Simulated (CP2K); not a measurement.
# BNH3F3 (SMILES [NH3+][B-](F)(F)F) at PBE0/cc-pVDZ

What is the vertical singlet–triplet gap of BNH3F3 at PBE0/cc-pVDZ? 

Program for the calculation: CP2K 2026.2.

2 further runs of the same task are left out: 1 that didn't finish, 1 set aside as unsound or not needed.

## (1) The structure to begin with

The species is BNH3F3 (8 atoms), meant as a singlet with charge 0. As SMILES, `[NH3+][B-](F)(F)F`. Geometry: relaxed at PBE0-D4/def2-TZVP.

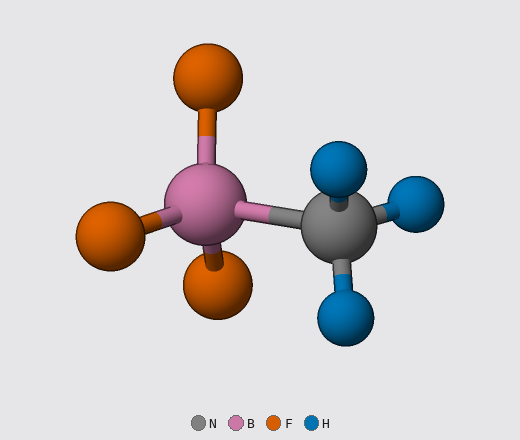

The structure, seen from a chosen angle (nitrogen grey, boron pink, fluorine orange, hydrogen blue).

## (2) A single-point energy at PBE0/cc-pVDZ

The input, qs.inp:

```
&GLOBAL
    PROJECT_NAME qs
    RUN_TYPE ENERGY
    PRINT_LEVEL MEDIUM
&END GLOBAL
&FORCE_EVAL
    METHOD Quickstep
    &DFT
        BASIS_SET_FILE_NAME ./cc_pvdz.basis
        POTENTIAL_FILE_NAME POTENTIAL
        CHARGE 0
        MULTIPLICITY 1
        # Quickstep
        &QS
            METHOD GAPW
            EPS_DEFAULT 1.0E-10
        &END QS
        # plane-wave cutoff in Ry
        &MGRID
            CUTOFF 280
            REL_CUTOFF 50
            NGRIDS 4
        &END MGRID
        &POISSON
            PERIODIC NONE
            POISSON_SOLVER MULTIPOLE
        &END POISSON
        &SCF
            SCF_GUESS ATOMIC
            EPS_SCF 1.0E-07
            MAX_SCF 100
            ADDED_MOS 10
            &DIAGONALIZATION
                ALGORITHM STANDARD
            &END DIAGONALIZATION
            &MIXING
                METHOD DIRECT_P_MIXING
                ALPHA 0.4
            &END MIXING
        &END SCF
        &XC
            &XC_FUNCTIONAL
                &HYB_GGA_XC_PBEH
                &END HYB_GGA_XC_PBEH
            &END XC_FUNCTIONAL
            &HF
                FRACTION 0.25
                &SCREENING
                    EPS_SCHWARZ 1.0E-10
                    SCREEN_ON_INITIAL_P F
                &END SCREENING
                &INTERACTION_POTENTIAL
                    POTENTIAL_TYPE COULOMB
                &END INTERACTION_POTENTIAL
                &MEMORY
                    MAX_MEMORY 1050
                &END MEMORY
            &END HF
        &END XC
        &PRINT
            &MOMENTS
                PERIODIC F
                REFERENCE COM
                MAX_MOMENT 1
            &END MOMENTS
            &MO ON
                ENERGIES T
                OCCUPATION_NUMBERS T
                NDIGITS 6
                &EACH
                    QS_SCF 0
                &END EACH
                ADD_LAST NUMERIC
            &END MO
            &LOWDIN ON
            &END LOWDIN
            &HIRSHFELD OFF
            &END HIRSHFELD
            &MO_MOLDEN ON
                NDIGITS 8
            &END MO_MOLDEN
        &END PRINT
    &END DFT
    &SUBSYS
        # vacuum box
        &CELL
            ABC [angstrom] 9.8 9.3 10.2
            PERIODIC NONE
        &END CELL
        &COORD
            UNIT bohr
            N     -0.9482646    -0.0990216     1.2201962
            B      1.0043894     0.0731324    -1.2625260
            F      2.8744624    -1.6259204    -0.7145054
            F     -0.4750771    -0.5897835    -3.2765961
            F      1.7831456     2.5384691    -1.2838799
            H     -2.4194164     1.1098362     0.9864370
            H     -0.0119053     0.3677407     2.8283531
            H     -1.6332903    -1.8823562     1.3970745
        &END COORD
        &TOPOLOGY
            &CENTER_COORDINATES
            &END CENTER_COORDINATES
        &END TOPOLOGY
        &KIND N
            BASIS_SET cc-pVDZ
            POTENTIAL ALL
            LEBEDEV_GRID 194
            RADIAL_GRID 100
        &END KIND
        &KIND B
            BASIS_SET cc-pVDZ
            POTENTIAL ALL
            LEBEDEV_GRID 194
            RADIAL_GRID 100
        &END KIND
        &KIND F
            BASIS_SET cc-pVDZ
            POTENTIAL ALL
            LEBEDEV_GRID 194
            RADIAL_GRID 100
        &END KIND
        &KIND H
            BASIS_SET cc-pVDZ
            POTENTIAL ALL
            LEBEDEV_GRID 194
            RADIAL_GRID 100
        &END KIND
    &END SUBSYS
&END FORCE_EVAL
```

Command:

```bash
$ OMP_NUM_THREADS=1 cp2k.psmp qs.inp > qs.out
```

The program printed:

```text
CP2K| version string:                                       CP2K version 2026.2
[...]
 GLOBAL| Method name                                                        CP2K
[...]
 GLOBAL| Run type                                                         ENERGY
[...]
 DFT| Spin restricted Kohn-Sham (RKS) calculation                            RKS
 DFT| Multiplicity                                                             1
[...]
 DFT| Charge                                                                   0
[...]
 FUNCTIONAL| HYB_GGA_XC_PBEH:
[...]
 QS| Method:                                                                GAPW
[...]
 QS| Density cutoff [a.u.]:                                                140.0
[...]
 QS| Relative density cutoff [a.u.]:                                        25.0
[...]
                             - Atoms:                                          8
[...]
                             - Spherical basis functions:                     85
[...]
 Number of electrons:                                                         42
[...]
     1 P_Mix/Diag. 0.40E+00    6.2     1.02095165      -381.3253761956 -3.81E+02
[...]
    15 DIIS/Diag.  0.43E-07    1.2     0.00000004      -380.7827625516 -2.84E-13
  *** SCF run converged in    15 steps ***
[...]
  Overlap energy of the core charge distribution:               0.00000591850855
  Self energy of the core charge distribution:               -381.97350548299426
  Core Hamiltonian energy:                                    -26.02574480051095
  Hartree energy:                                              84.36985665536544
  Exchange-correlation energy:                                -11.87980882347653
  Hartree-Fock Exchange energy:                               -10.48524389062548
[...]
                     Mulliken Population Analysis
 #  Atom  Element  Kind  Atomic population                           Net charge
       1     N        1          6.976363                              0.023637
       2     B        2          4.827734                              0.172266
       3     F        3          9.207863                             -0.207863
       4     F        3          9.208082                             -0.208082
       5     F        3          9.207602                             -0.207602
       6     H        4          0.857450                              0.142550
       7     H        4          0.857233                              0.142767
       8     H        4          0.857672                              0.142328
 # Total charge                             42.000000                 -0.000000
[...]
  Dipole moment [Debye]
    X= -0.3861120E+01 Y= -0.3422217E+00 Z=  0.4905546E+01  Total=      6.2521789
 ENERGY| Total FORCE_EVAL ( QS ) energy [hartree]           -380.782762551562598
[...]
```

Run time: 24 s. Hardware: 1 thread of Arm Neoverse V1, shared host; peak memory 0.56 GiB.

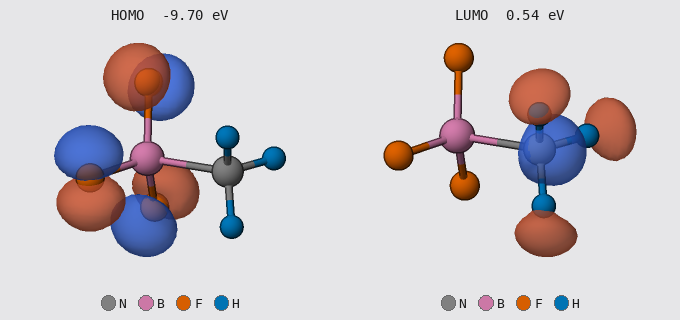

Frontier orbitals of this run, surfaces at ±0.2 Å^-3/2.

## (3) The triplet

The input, qs.inp:

```
&force_eval
   method QUICKSTEP
   &dft
      basis_set_file_name ./cc_pvdz.basis
      potential_file_name POTENTIAL
      multiplicity 3
      uks T
      &qs
         method GAPW
         eps_default 1.0E-10
      &end qs
      &mgrid
         cutoff 280
         rel_cutoff 50
         ngrids 4
      &end mgrid
      &poisson
         periodic NONE
         poisson_solver MULTIPOLE
      &end poisson
      &scf
         scf_guess ATOMIC
         eps_scf 1.0E-06
         max_scf 40
         &ot
            minimizer CG
            preconditioner FULL_SINGLE_INVERSE
            linesearch 3PNT
         &end ot
         &outer_scf
            eps_scf 1.0E-06
            max_scf 10
         &end outer_scf
      &end scf
      &xc
         &xc_functional
            &hyb_gga_xc_pbeh
            &end hyb_gga_xc_pbeh
         &end xc_functional
         &hf
            fraction 0.25
            &screening
               eps_schwarz 1.0E-10
            &end screening
            &memory
               max_memory 1050
            &end memory
         &end hf
      &end xc
      &print
         &moments
            periodic F
            reference COM
            max_moment 1
         &end moments
         &mo_cubes
            nlumo 5
            nhomo -1
            write_cube F
         &end mo_cubes
         &lowdin ON
         &end lowdin
         &hirshfeld OFF
         &end hirshfeld
      &end print
   &end dft
   &subsys
      &cell
         abc 9.8 9.3 10.2
         periodic NONE
      &end cell
      &coord
         SCALED T
         N    0.43651020   0.47569892   0.57493137
         B    0.54194898   0.48549462   0.44612745
         F    0.64292857   0.38881720   0.47455882
         F    0.46206122   0.44777419   0.34163725
         F    0.58400000   0.62577419   0.44501961
         H    0.35707143   0.54448387   0.56280392
         H    0.48707143   0.50225806   0.65836275
         H    0.39952041   0.37422581   0.58410784
      &end coord
      &kind N
         basis_set cc-pVDZ
         potential ALL
         lebedev_grid 194
         radial_grid 100
      &end kind
      &kind B
         basis_set cc-pVDZ
         potential ALL
         lebedev_grid 194
         radial_grid 100
      &end kind
      &kind F
         basis_set cc-pVDZ
         potential ALL
         lebedev_grid 194
         radial_grid 100
      &end kind
      &kind H
         basis_set cc-pVDZ
         potential ALL
         lebedev_grid 194
         radial_grid 100
      &end kind
   &end subsys
&end force_eval
&global
   project qs
   run_type ENERGY
   print_level MEDIUM
&end global
```

Command:

```bash
$ OMP_NUM_THREADS=1 cp2k.psmp qs.inp > qs.out
```

The program printed, shortened:

```text
CP2K| version string:                                       CP2K version 2026.2
[...]
 GLOBAL| Method name                                                        CP2K
[...]
 GLOBAL| Run type                                                         ENERGY
[...]
 DFT| Spin unrestricted (spin-polarized) Kohn-Sham calculation               UKS
 DFT| Multiplicity                                                             3
[...]
 DFT| Charge                                                                   0
[...]
 FUNCTIONAL| HYB_GGA_XC_PBEH:
[...]
 QS| Method:                                                                GAPW
[...]
 QS| Density cutoff [a.u.]:                                                140.0
[...]
 QS| Relative density cutoff [a.u.]:                                        25.0
[...]
                             - Atoms:                                          8
[...]
                             - Spherical basis functions:                     85
[...]
 Number of electrons:                                                         22
[...]
     1 OT CG       0.64E-01    6.9     0.28770744      -366.7529613527 -3.67E+02
[...]
    33 OT CG       0.17E-01    2.1     0.00000081      -380.4491151206 -4.33E-11
  *** SCF run converged in    33 steps ***
[...]
  Overlap energy of the core charge distribution:               0.00000591850649
  Self energy of the core charge distribution:               -381.97350548299426
  Core Hamiltonian energy:                                    -26.23343900889525
  Hartree energy:                                              84.78891628692992
  Exchange-correlation energy:                                -11.74911438106312
  Hartree-Fock Exchange energy:                               -10.41520573731414
[...]
                     Mulliken Population Analysis
 #  Atom  Element  Kind  Atomic population (alpha,beta) Net charge  Spin moment
       1     N        1         3.463959     3.077387     0.458654     0.386572
       2     B        2         2.342023     2.402077     0.255900    -0.060054
       3     F        3         4.621642     4.456736    -0.078378     0.164906
       4     F        3         4.621711     4.456733    -0.078444     0.164979
[...]
  Dipole moment [Debye]
    X= -0.1305368E+00 Y= -0.1071377E-01 Z=  0.1624821E+00  Total=      0.2086985
[...]
 HOMO - LUMO gap [eV] :    2.921449
 ENERGY| Total FORCE_EVAL ( QS ) energy [hartree]           -380.449115120644024
[...]
```

It took 15 min on 1 thread of Arm Neoverse V1, shared host; peak memory 0.68 GiB.

## (4) Outcome

At PBE0/cc-pVDZ:

| quantity | value |
| --- | --- |
| singlet: total energy | -380.78276 Eh |
| singlet: dipole moment | 6.25 D |
| singlet: HOMO energy | -9.70 eV |
| singlet: LUMO energy | 0.54 eV |
| singlet: HOMO–LUMO gap | 10.24 eV |
| triplet: total energy | -380.44912 Eh |
| triplet: dipole moment | 0.21 D |
| triplet: HOMO energy (highest over α and β) | -1.77 eV |
| triplet: ⟨S²⟩ | 2.006 |
| vertical energy of the triplet above the singlet | 9.079 eV |

**Reading.** At this shape the triplet lies 9.08 eV (209 kcal/mol) above the singlet.
